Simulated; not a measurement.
**C3H3ClO: density, localisation and related maps**

```yaml
atoms:
  - { symbol: C, position_ang: [0.0412, -0.7549, 1.0476] }
  - { symbol: C, position_ang: [0.4090, 0.1885, 0.1888] }
  - { symbol: C, position_ang: [-0.4016, 0.4396, -1.0152] }
  - { symbol: O, position_ang: [-1.3947, -0.1145, -1.3438] }
  - { symbol: Cl, position_ang: [0.2845, 1.7467, -2.0181] }
  - { symbol: H, position_ang: [-0.8518, -1.3441, 0.8718] }
  - { symbol: H, position_ang: [0.6207, -0.9581, 1.9398] }
  - { symbol: H, position_ang: [1.2927, 0.7968, 0.3291] }
```

Geometry: PBE0-D4/def2-TZVP.

Theory: RKS PBE0-D4/def2-TZVPP.

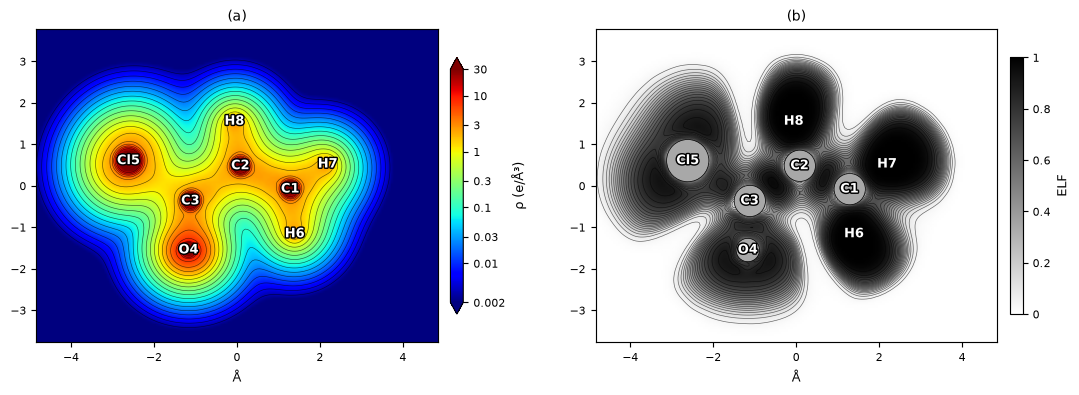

Figure 1. (a) total electron density; (b) electron localisation function on the molecular plane. Grey discs cover the atomic cores in the ELF map.

Question: Describe what can be read from this map.

Answer: Atoms in the plane: C, O, Cl and H. C–O (1.18 Å): ρ is about 3.6 e/Å³ halfway; the ELF peaks at about 0.85 between the atoms; a short, multiple covalent bond. C–C (1.33 Å): ρ is about 2.4 e/Å³ halfway; the ELF peaks at about 0.95 between the atoms (a multiple bond). C–Cl (1.78 Å): ρ at the midpoint is about 1.3 e/Å³; the ELF peaks at about 0.85 between the atoms: a covalent bond. C–H (1.08 Å): ρ is about 2.1 e/Å³ halfway; the ELF climbs to about 1 towards the hydrogen, as it does in any bond to H: a covalent bond by its length. C–C (1.47 Å): the density is about 1.9 e/Å³ at the midpoint; the ELF peaks at about 0.95 between the atoms; localised, covalent bonding. The ELF also peaks beside O4 and Cl5, away from the bonds: lone-pair regions.

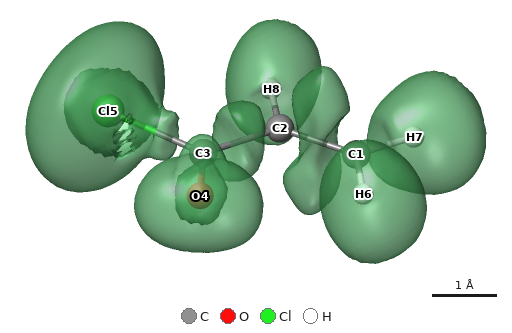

Figure 2. Isosurface of the electron localisation function at 0.75 (green), seen at an oblique angle. Core shells and regions of very low density are left out.

Question: Describe the localisation domains.

Answer: The ELF exceeds this value in two regions between bonded C–C atoms (shared pairs), three regions around hydrogen nuclei, one region on Cl in which the atom's valence shell and bonds are merged and one region on O in which the atom's valence shell and bonds are merged.

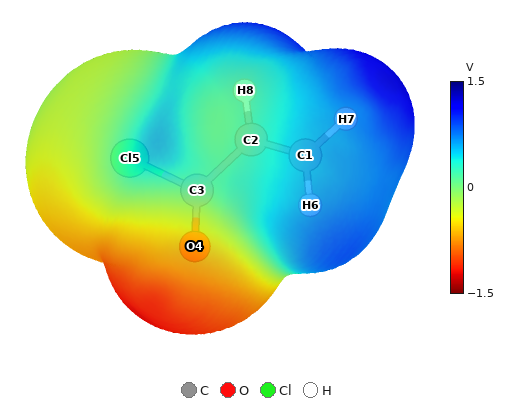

Figure 3. The electrostatic potential painted on the density surface at 0.001 e/bohr³, seen at a tilt; red is negative and blue positive.

Question: Where is the surface potential most negative and most positive?

Answer: The most negative region (about −1.2 V, or −28 kcal/mol for a unit charge) lies over O4, the most positive (about +1.2 V, or +28 kcal/mol for a unit charge) over H7. Cl5 shows a σ-hole: about +0.2 V at the tip opposite its bond, against about −0.3 V, or −7 kcal/mol for a unit charge on its flanks. O4 is a likely acceptor of a hydrogen bond.

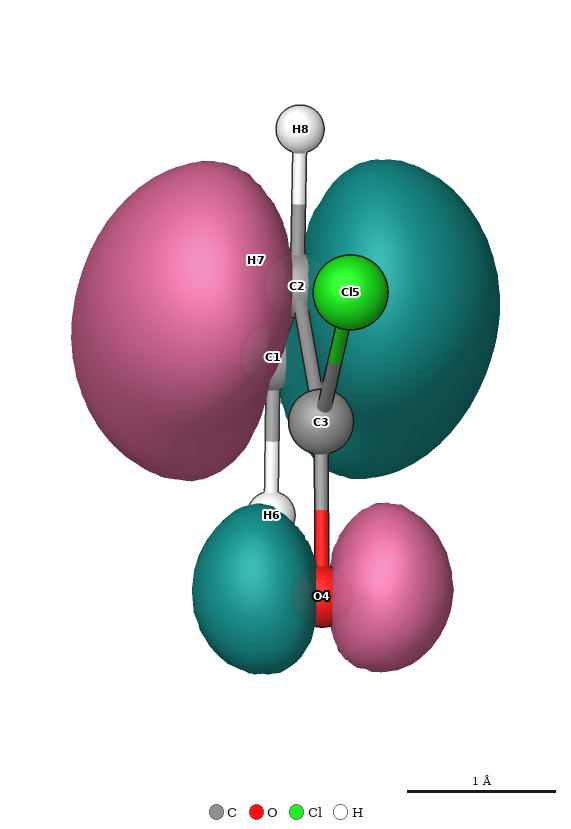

Figure 4. The HOMO−1 at ±0.15 Å⁻³ᐟ² (teal and pink are the two phases), seen at an oblique angle.

Question: What is the character of this orbital?

Answer: Its weight (Hirshfeld) is mainly on C2 (about 40 %), C1 (about 40 %) and O4 (about 10 %); it changes sign across the molecular plane (π type); π-bonding across C1–C2. Its energy is −8.92 eV.

Time and hardware: the PBE0-D4/def2-TZVPP single point behind this (8 atoms in its input) took 2 s on 4 threads of Arm Neoverse V1. Command: `dft run in.yaml --threads 4 --pin off --events-out ev --progress --plain --max-ram 10444MiB`. The host was shared with other jobs. The program was a development build.
